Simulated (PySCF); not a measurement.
**Frequency calculation of Si2H6**

The run: frequency calculation of Si2H6. Method and program: RKS PBE0-D4/def2-TZVP, density fitting (PySCF 2.14.0).

The geometry comes from this level: PBE0-D4/def2-TZVP.

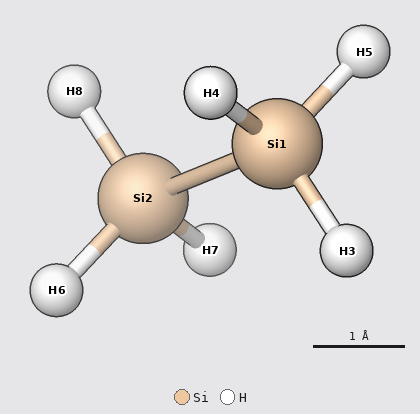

The structure as given in the input (ball-and-stick view, seen at a tilt; atoms are numbered from 1 in the order of the input). Bond lengths as drawn: H–Si 1.49 Å and Si–Si 2.34 Å.

The input:
```python
import json, numpy as np
from pyscf import gto, scf, dft, mp, cc
EV, BOHR = 27.211386245988, 0.529177210903
mol = gto.M(atom="""
Si -1.574813 -0.288171 0.137140
Si 0.001969 0.962299 -1.054071
H -1.937863 -1.516149 -0.620351
H -2.807194 0.514275 0.361902
H -1.021185 -0.690440 1.457925
H -0.552188 1.370031 -2.373181
H 1.231110 0.156239 -1.283184
H 0.370943 2.186345 -0.293363
""", basis="def2-tzvp", charge=0, spin=0, max_memory=8670, verbose=0)
def mean_field(mol, dm=None):
    mf = dft.RKS(mol, xc="pbe0").density_fit()
    mf.conv_tol = 1e-9; mf.grids.level = 4
    mf.kernel(dm0=dm)
    if not mf.converged: mf = mf.newton().run(mf.mo_coeff, mf.mo_occ)
    assert mf.converged
    return mf
def d4(mol):
    from pyscf.dispersion.dftd4 import DFTD4Dispersion
    real = gto.M(atom=[(mol.atom_pure_symbol(i), mol.atom_coord(i)) for i in range(8)], unit='B', charge=mol.charge, spin=None, basis='def2-svp', verbose=0)
    r = DFTD4Dispersion(real, xc="pbe0", atm=True).get_dispersion(grad=True); return r["energy"], r["gradient"]
def energy_and_gradient(mol, dm=None):
    mf = mean_field(mol, dm); e, g = d4(mol)
    return mf, (mf.e_tot + e) * EV, (mf.nuc_grad_method().kernel()[:8] + g) * EV / BOHR
out = {}
from pyscf.hessian import thermo
mf = mean_field(mol); n = mol.natm; h = mf.Hessian().kernel(); x0 = mol.atom_coords()
for i in range(n):
    for a in range(3):
        g = []
        for s in (1, -1):
            x = x0.copy(); x[i, a] += s * 0.005; g.append(d4(mol.set_geom_(x, unit='B', inplace=False))[1])
        h[i, :, a, :] += (g[0] - g[1]) / 0.01
for i in range(n): h[i, i] -= h[i].sum(0)  # translational sum rule: the analytic Hessian lacks the grid's response
w = thermo.harmonic_analysis(mol, h, imaginary_freq=False)['freq_wavenumber']; r = w[w > 0] * 1.239842e-4; T = [298.15, 498.15, 698.15, 898.15]
print("Vibrations: " + " ".join(f"{a:.2f}" for a in w) + f" cm⁻¹, zero-point energy {r.sum() / 2:.6f} eV")
A = [r.sum() / 2 + 8.617333e-5 * t * np.log(1 - np.exp(-r / 8.617333e-5 / t)).sum() for t in T]
out.update(energy=(mf.e_tot + d4(mol)[0]) * EV, converged=True, hessian=(h.transpose(0, 2, 1, 3).reshape(3 * n, -1) * EV / BOHR**2).round(5).tolist(), temperatures=T, free_energy=A)
out['s2'] = mf.spin_square()[0]; out['nelec'] = mol.nelec
print(f"Total energy {out['energy']:.6f} eV, <S^2> {out['s2']:.4f}")
json.dump(out, open("out.json", "w"), default=float)
```

Machine: 4 threads of Arm Neoverse V2, 23 GiB of memory available, shared host.

Command:
```bash
OMP_NUM_THREADS=4 python run.py
```

The program's output:
```
Vibrations: 135.28 361.61 361.79 432.36 625.08 625.11 836.23 909.39 931.36 931.40 945.51 945.56 2210.73 2218.24 2220.40 2220.62 2230.15 2230.40 cm⁻¹, zero-point energy 1.324848 eV
Total energy -15846.342037 eV, <S^2> 0.0000
```

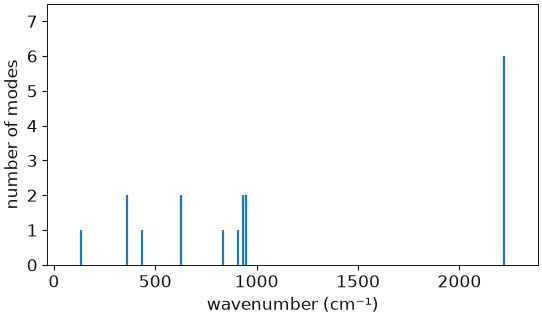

Harmonic vibrational wavenumbers from the force constants; neighbouring modes closer than 10 cm⁻¹ are counted in one stick. 18 modes from 135 to 2230 cm⁻¹, none imaginary.

Results in brief:

```tsv
quantity	value
outcome	converged
total energy	−15846.3420 eV
wall time	70 s (CPU time 4.3 min)
peak memory	1.5 GiB
```
